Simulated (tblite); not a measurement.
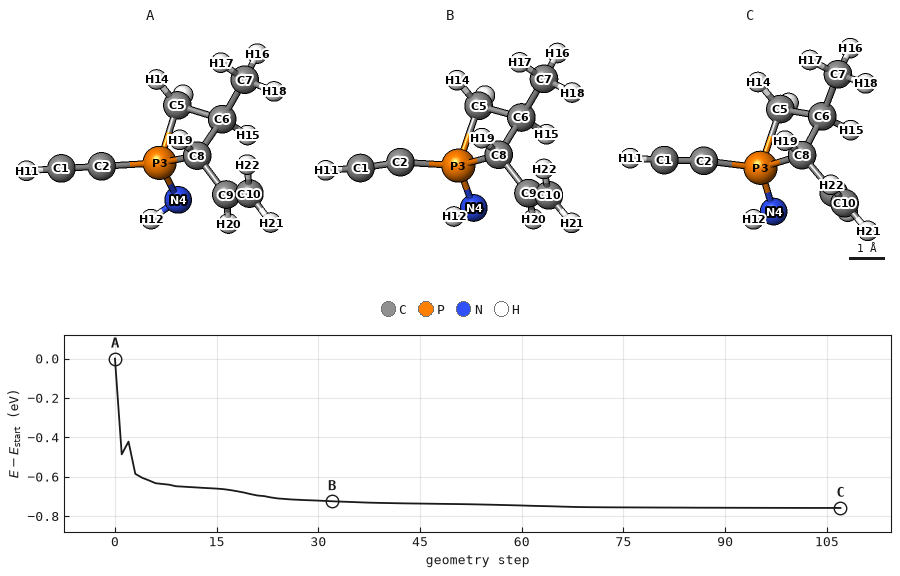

Frames of a relaxation of C8H12NP, marked on the history of the run. The picture is a ball-and-stick view, seen at a tilt.

Computed with tblite, GFN2-xTB geometry optimisation, gas phase. 

Question: What happens along the run?

Answer: The energy falls by 0.758 eV in 107 geometry steps. An H atom moves most after the best rigid fit: 0.78 Å. By element the largest moves are H 0.78 Å, N 0.55 Å, C 0.33 Å, P 0.15 Å. Among the contacts that change: N–P 1.705 → 1.553 Å, C–P 1.781 → 1.870 Å, C–P 1.796 → 1.848 Å, C–C 1.591 → 1.557 Å. Among the angles between lasting bonds that change: N–P–C 112.7° → 123.3°, P–N–H 108.5° → 116.4°, C–P–C 112.3° → 105.7°. Among other motions, torsion angles change about N–P by about 50°, C–C by about 30°. From step 0 to 32: the N atom moves most (0.44 Å), energy −0.724 eV. From step 32 to 107: an H atom moves most (0.61 Å), energy −0.034 eV.

```csv
step,"E − E(0), eV"
0,0.0000
1,-0.4857
2,-0.4211
3,-0.5847
4,-0.6045
5,-0.6180
6,-0.6325
7,-0.6362
8,-0.6400
9,-0.6478
10,-0.6496
15,-0.6597
20,-0.6877
25,-0.7121
30,-0.7207
36,-0.7292
41,-0.7336
46,-0.7361
51,-0.7384
56,-0.7419
61,-0.7465
66,-0.7512
71,-0.7542
76,-0.7552
81,-0.7559
87,-0.7567
92,-0.7571
97,-0.7575
102,-0.7578
107,-0.7579
```

Cost: the GFN2-xTB geometry optimisation behind this (22 atoms in its input) took 1 s of wall time on one thread of Arm Neoverse V1, with a peak memory of 0.18 GiB. The host was shared with other jobs, which can slow a run.
